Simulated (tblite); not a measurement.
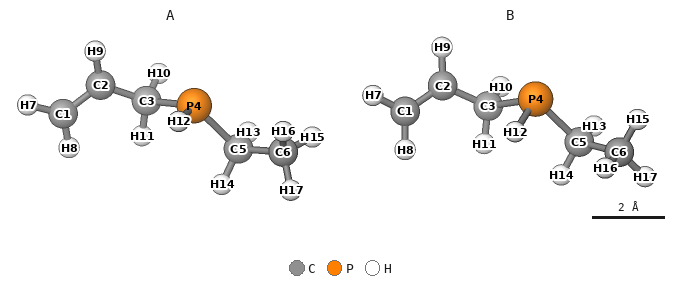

Two geometries of C5H11P, drawn at one scale. One is the start of a relaxation, the other its converged end. Style: ball-and-stick. Shown from a free direction.

These are results of tblite, GFN2-xTB geometry optimisation, gas phase, not measurements. 

**Which of the two is the end point?**

Structure B is the relaxed one. The energy falls by 23.2 kcal/mol in 119 geometry steps. The largest moves after the best rigid fit, 1.16 Å, are those of H15 and H16. Largest moves by element: H 1.16 Å, C 0.33 Å, P 0.22 Å. Some distances before and after: C5–H13 1.130 → 1.095 Å, C3–H10 1.125 → 1.095 Å, C2–C3 1.459 → 1.489 Å, C3–P4 1.850 → 1.876 Å. Bond angles that change, for instance: C3–P4–H12 114.4° → 94.9°, C5–P4–H12 110.6° → 95.2°, C3–P4–C5 105.4° → 97.8°. Among other motions, groups turn about C5–C6 by about 55°, C3–P4 by about 20°.

Cost: the GFN2-xTB geometry optimisation behind this (17 atoms in its input) took 0.39 s (wall time) on one thread of AMD EPYC 9R45, with a peak memory of 0.18 GiB. The host was shared with other jobs, which can slow a run.
